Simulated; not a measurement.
# Pair distribution of 75SiO₂–12Al₂O₃–12CaO (mol %) glass

A 75SiO₂–12Al₂O₃–12CaO (mol %) glass at 2.61 g/cm³. 100 atoms were held at 4500 K as a melt, then quenched to 300 K at 10 K/ps, with the pair potential of Pedone and co-workers (2006). After that the atoms were relaxed with r²SCAN in the fixed cell. The density was set from the start. At this density r²SCAN finds a pressure of −2.6 GPa: the cell would rather shrink. g(r) compares the number of pairs at each distance with that of a uniform spread of atoms; distances are smeared by 0.07 Å. Other pairs aren't drawn.

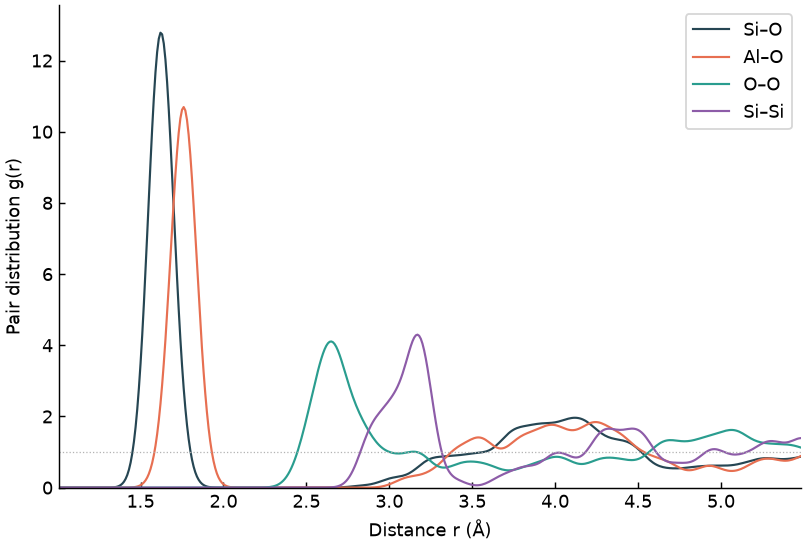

The Si–O bonds average 1.63 Å, with a spread of 0.03 Å, and no Si–O pair lies between 1.74 and 2.84 Å, so neighbours can be counted without a choice of cutoff: every Si atom has four. The first O–O peak is at 2.65 Å, 1.62 times the bond length; in a regular tetrahedron the edge is 1.63 times the distance from the centre to a corner. The Al–O bonds average 1.76 Å, with a spread of 0.04 Å, and no Al–O pair lies between 1.85 and 3.07 Å, so neighbours can be counted without a choice of cutoff: every Al atom has four. The curves end at 5.5 Å, half the width of the periodic box.

Values given without a source come from calculations.

Cost of the run (relaxation of atoms, r2SCAN, CaAl2Si6O16, 100 atoms, k-mesh 1×1×1, cutoff 500 eV): 8.8 min of wall time on 4 threads of Arm Neoverse V2, shared host.
